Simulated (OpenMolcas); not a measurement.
**A OpenMolcas job on O2F (SMILES [O]OF)**

Aim: the excited states of O2F.

Program for the calculation: OpenMolcas 26.06.

### Step 1. Starting point

The species is O2F (3 atoms), meant as a doublet with charge 0. As SMILES, `[O]OF`. Geometry: relaxed at GFN2-xTB.

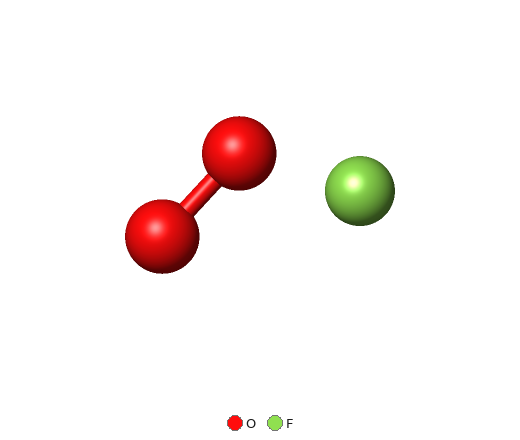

Viewed from a chosen angle; oxygen red, fluorine green.

### Step 2. The job

step8.inp reads:

```
* FO2 CASPT2

&GATEWAY
 XBAS
 O.ANO-L-VTZP
 F.ANO-L-VTZP
 End of Basis
 ZMAT
 O1
 O2 1 1.19371
 F3 2 1.563004 1 113.04017
 End of ZMAT
 RICD

&SEWARD

&RASSCF
 FileOrb=$CurrDir/step2.RasOrb
 Spin=3
 Nactel=3 0 0
 Inactive=11
 Ras2=2
 CIRoot=2 2 1
 OrbListing=Nothing
 OrbAppear=Compact

&CASPT2
 Multistate=all
```

Started as:

```bash
$ export MOLCAS_MEM=1860
$ pymolcas step8.inp > step8.log
```

What it wrote:

```text
--- Start Module: gateway ---

                                              &GATEWAY

                       available to each process: 1.9 GB of memory, 1 thread

++    Symmetry information:
      ---------------------

                    Character Table for C1

                             E
                    a        1  x, y, xy, Rz, z, xz, Ry, yz, Rx, I
--

++    Basis set information:
      ----------------------

      Basis set label: O.ANO-L...4S3P2D1F.

      Electronic valence basis set:
      ------------------
      Associated Effective Charge   8.000000 au
      Associated Actual Charge      8.000000 au
      Nuclear Model: Point charge

      Shell  nPrim  nBasis  Cartesian Spherical Contaminant
         s      14       4        X
         p       9       3        X
         d       4       2                 X
         f       3       1                 X

      Basis set label: F.ANO-L...4S3P2D1F.

      Electronic valence basis set:
      ------------------
      Associated Effective Charge   9.000000 au
      Associated Actual Charge      9.000000 au
      Nuclear Model: Point charge

      Shell  nPrim  nBasis  Cartesian Spherical Contaminant
         s      14       4        X
         p       9       3        X
         d       4       2                 X
         f       3       1                 X
--

++    Molecular structure info:
      -------------------------

                    ************************************************
                    **** Cartesian Coordinates / bohr, angstrom ****
                    ************************************************

     Center  Label                x              y              z                     x              y              z
        1      O1               0.000000       0.000000       0.000000              0.000000       0.000000       0.000000
        2      O2               0.000000       0.000000       2.255785              0.000000       0.000000       1.193710
        3      F3               2.718039       0.000000       3.411774              1.438324       0.000000       1.805433

                    ***************************************
                    *    InterNuclear Distances / bohr    *
                    ***************************************

               1 O1            2 O2            3 F3
    1 O1       0.000000
    2 O2       2.255785        0.000000
    3 F3       4.362102        2.953649        0.000000

                    *******************************************
                    *    InterNuclear Distances / angstrom    *
                    *******************************************

               1 O1            2 O2            3 F3
    1 O1       0.000000
    2 O2       1.193710        0.000000
    3 F3       2.308325        1.563004        0.000000

                    **************************************
                    *    Valence Bond Angles / degree    *
                    **************************************
                          Atom centers                 Phi
                      1 O1       2 O2       3 F3       113.04
--

            Nuclear Potential Energy             69.25392478 au

--- Stop Module: gateway /rc=_RC_ALL_IS_WELL_ ---

--- Start Module: seward ---

                                              &SEWARD

                       available to each process: 1.9 GB of memory, 1 thread

               SEWARD will generate:
                  Multipole Moment integrals up to order  2
                  Kinetic Energy integrals
                  Nuclear Attraction integrals (point charge)
                  One-Electron Hamiltonian integrals
                  Velocity integrals
                  Orbital angular momentum around (  1.0128   0.0000   1.9789 )
                  Velocity quadrupole around (  1.0128   0.0000   1.9789 )
                  RI decomposed two-electron repulsion integrals stored Cholesky style
                   - acCD auxiliary basis
                   - CD Threshold:   1.00E-04

                   Integrals are discarded if absolute value <: 1.00E-14
                   Integral cutoff threshold is set to       <: 1.00E-16

            Nuclear Potential Energy             69.25392478 au

      Basis set specifications :
      Symmetry species         a
      Basis functions           90

--- Stop Module: seward /rc=_RC_ALL_IS_WELL_ ---
--- Module seward spent 1 second ---

--- Start Module: rasscf ---

                                              &RASSCF

                       available to each process: 1.9 GB of memory, 1 thread

 ******************** ERROR *********************
 ###############################################################################
 ###    ERROR: No such wave function.                                        ###
 ###############################################################################
 The following combined specifications are wrong.
 Nr of active electrons NACTEL=   3
 Nr of active orbitals     NAC=   2
 Spin degeneracy         ISPIN=   3
 There can be no such wave function.
 ************************************************
--- Stop Module: rasscf /rc=_RC_INPUT_ERROR_ ---

.####################.
.# User input error #.
.####################.

    Timing: Wall=2.47 User=2.21 System=0.21
```

Run time: 2.7 s. Hardware: 1 thread of Arm Neoverse V2, shared host; peak memory 0.084 GiB.

### Step 3. Diagnosis

The program broke off before the end.

The log says `ERROR: No such wave function.`. The fault: the electron count doesn't fit the spin or reference typed: an even count needs an odd multiplicity, an odd count an even one.
